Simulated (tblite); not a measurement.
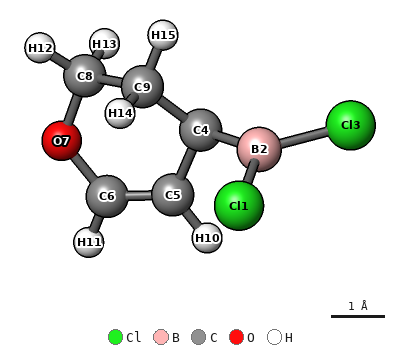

C$_{5}$H$_{6}$BCl$_{2}$O (multiplicity 2), before the relaxation. The picture is a ball-and-stick view, seen at a tilt.

Method: tblite, GFN2-xTB geometry optimisation, gas phase.

```xyz
15

Cl    2.7593    1.5458    0.7581
B     2.1684    0.3346   -0.5116
Cl    3.3839   -0.3629   -1.7130
C     0.6869   -0.2466   -0.4578
C     0.4429   -1.0350    0.8260
C    -0.7819   -1.0984    1.3549
O    -1.8507   -0.3922    0.7917
C    -1.7546    0.2504   -0.4737
C    -0.3613    0.8393   -0.6676
H     1.2416   -1.6151    1.2645
H    -0.9409   -1.6838    2.2522
H    -2.5333    1.0409   -0.5425
H    -1.9631   -0.5002   -1.2669
H    -0.2216    1.6691    0.0595
H    -0.2798    1.2621   -1.6956
```

### What does the optimiser find from here?

The largest move after the best rigid fit is that of Cl1, 2.32 Å. Largest moves by element: Cl 2.32 Å, H 0.57 Å, C 0.51 Å, O 0.19 Å, B 0.07 Å. Some distances before and after: C4–C5 1.526 → 1.403 Å, B2–Cl3 1.846 → 1.739 Å, B2–C4 1.592 → 1.515 Å, C6–O7 1.399 → 1.332 Å. Bond angles that change, for instance: B2–C4–C5 111.5° → 123.4°, B2–C4–C9 112.0° → 122.2°, O7–C6–H11 119.6° → 112.3°. Over 92 geometry steps the energy falls by 164.5 kJ/mol. The run took 0.67 s on 1 thread of Arm Neoverse V2, with other jobs on the host.

The structure at the end:

```xyz
15

Cl    2.5406    1.7247   -1.5491
B     2.1849    0.3243   -0.5756
Cl    3.4922   -0.7664   -0.2211
C     0.7818    0.0653   -0.0671
C     0.4430   -1.0340    0.7369
C    -0.8413   -1.2389    1.1656
O    -1.9022   -0.5617    0.7286
C    -1.6726    0.2663   -0.4058
C    -0.3538    1.0264   -0.3172
H     1.2155   -1.7100    1.0655
H    -1.1063   -1.9886    1.8966
H    -2.5280    0.9426   -0.4575
H    -1.6686   -0.3753   -1.2974
H    -0.3955    1.7425    0.5109
H    -0.1939    1.5908   -1.2351
```

After the run, drawn alike:

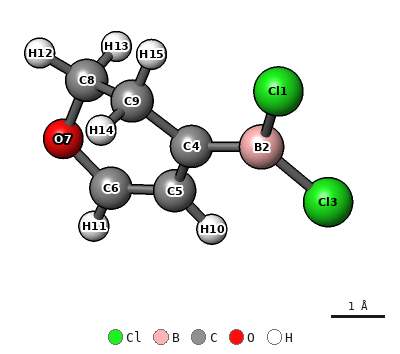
